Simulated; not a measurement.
# Gap against volume in random alloy of the tetragonal HfO2 with Si on Hf sites line, x = 0.1875 (96 atoms)

The cell holds 96 atoms: 26 Hf, 64 O and 6 Si. Cell: a = 10.037 Å, b = 10.282 Å, c = 10.756 Å, α = 89.1°, β = 90.0°, γ = 89.3°. It derives from HfO2 (tetragonal HfO2 with Si on Hf sites) and SiO2, repeated 2×2×2. The starting structure: Tetragonal HfO2 with Si on Hf sites: 96 atoms, 6 of 32 Hf sites given to Si at random, cell and internal coordinates interpolated linearly between the end members (Vegard's rule); not relaxed, displaced by a Gaussian of 0.02 Å. Lattice constants are starting values near those of PBE.

Calculated with an electronic-structure code: Kohn-Sham DFT, RPBE, PAW (set soft_2), plane waves; cutoff 420 eV, Γ point, fixed occupations. The relaxed cell was scaled evenly and the atoms were relaxed at each volume. The gap is that between the highest filled and the lowest empty Kohn-Sham level on the run's k-points.

| volume (Å³/atom) | gap (eV) |
| --- | --- |
| 10.405 | 4.298 |
| 10.867 | ? |
| 11.214 | 4.444 |
| 11.561 | 4.428 |
| 11.907 | 4.480 |
| 12.254 | 4.399 |

Task: Fit a straight line in ln V to the rows given and interpolate to the withheld row.

Worked fit:

A volume deformation potential makes the spacing linear in u = ln(V/V0), with V0 = 11.561 Å³ the relaxed volume; v is the spacing.

```
u = ln(V/V0)  v (eV)
   -0.105362  4.2982
  -0.0304590   4.444
           0  4.4278
   0.0295593  4.4799
   0.0582687  4.3988
```

With n = 5: mean u = -0.00959854, mean v = 4.40974, Σ(u − ū)² = 0.015837, Σ(u − ū)(v − v̄) = 0.012145. Slope b = 0.012145 / 0.015837 = 0.76686; intercept a = v̄ − b ū = 4.4171.

At the withheld volume u = -0.06187, and v = a + b u.

Prediction at 10.867: 4.370 eV. The run gave 4.473 eV, so the fit is low by 0.10 eV (2.3 % of the value).

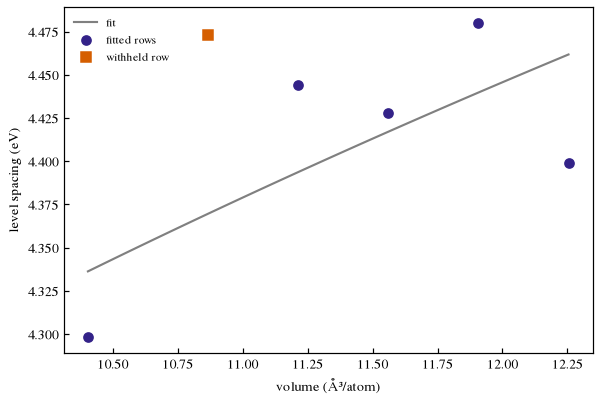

The fit, the rows that it rests on and the withheld row.

The rows follow a line only loosely (correlation 0.47 in size over all rows, under the 0.97 asked here), so the slope of +0.77 eV is a mean trend and no deformation potential. Among the rows given, the largest miss of the fit is at 12.254, by 0.063 eV (35 % of the range of the table).

Limits: The table spans 16 % in volume, wide for a linear law. Semilocal functionals tend to put gaps under measured ones. Only the Γ point is sampled. Atoms move by up to 0.7 Å in these relaxations, so the structure changes along the series. The mesh needn't hold the band edges. Spin–orbit coupling is left out, which matters for the levels of the heavy elements.

Measured cost of this study's runs, whether or not they are used above (RPBE, Hf13Si3O32, 96 atoms, k-mesh 1×1×1, cutoff 420 eV), all on 4 threads of Arm Neoverse V2, shared host:

| run | runs | wall time |
| --- | --- | --- |
| SCF and DOS | 1 | 47 s |
| relaxation of atoms | 5 | 2.8 to 6.7 min each |

[Logs are printed without paths, hosts, clocks, repeated set-up lines and the standing remarks that a program may print on its own settings, such as how far it seeks lower states.]

[Hosts, paths, dates, database ids (printed as entryN), source tags and the programs' standing remarks are cut or masked in the printed files.]
